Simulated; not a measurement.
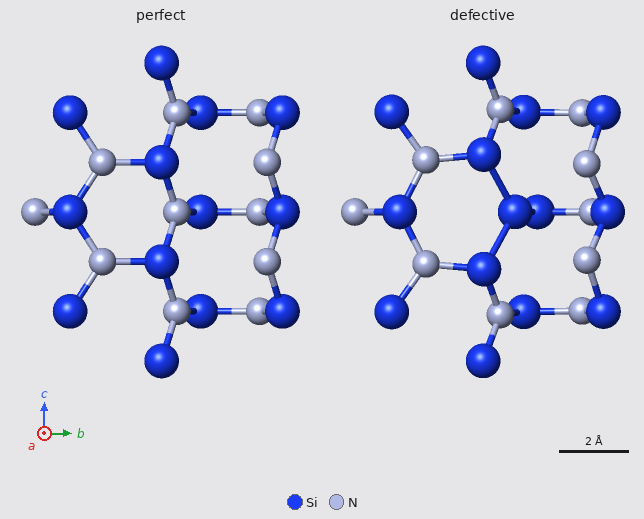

Left: perfect Si3N4. Right: the same region with one point defect, after relaxing the atoms in a supercell of 42 sites. Style: ball-and-stick. Shown: the atoms within 4.6 Å of one point, in a slice 3.4 Å thick across the line of sight, along the a axis.

These are results of an electronic-structure code, DFT, PBEsol, PAW, plane waves, not measurements. Settings: plane-wave cutoff 420 eV; k-point mesh 1 × 1 × 1; mesh shifted by (0.25, 0.25, 0.25); no spin polarisation. Fermi-Dirac smearing of 0.01 eV. A uniform background neutralises the charged cell. The axes drawn are those of the host's conventional cell.

What kind of defect was made?

Answer. A nitrogen atom is replaced by silicon.

The charge state of the cell is +1.

How does the lattice respond?

Answer. In the host the N atom has 3 Si at 1.74 Å; the Si atom ends with 3 Si at 2.12 to 2.16 Å. Of the host's atoms, a silicon atom moves furthest from its site, by 0.64 Å. The Si atom itself moves 0.48 Å from where it was put.

Limits of the set-up: the periodic images lie only 7.6 Å apart, so the values are limited by the cell's size; the cell is charged, on a uniform background, and energies carry no finite-size correction.

Time and hardware: the PBEsol relaxation behind this (42 atoms in its input) took 20 s of wall time on 7 threads of Arm Neoverse V2. Command: `dft run in.yaml --threads 7 --pin off --max-ram 13300MiB --runs-dir r --events-out ev --progress --plain`. The machine was shared with other jobs. The program was a development build.
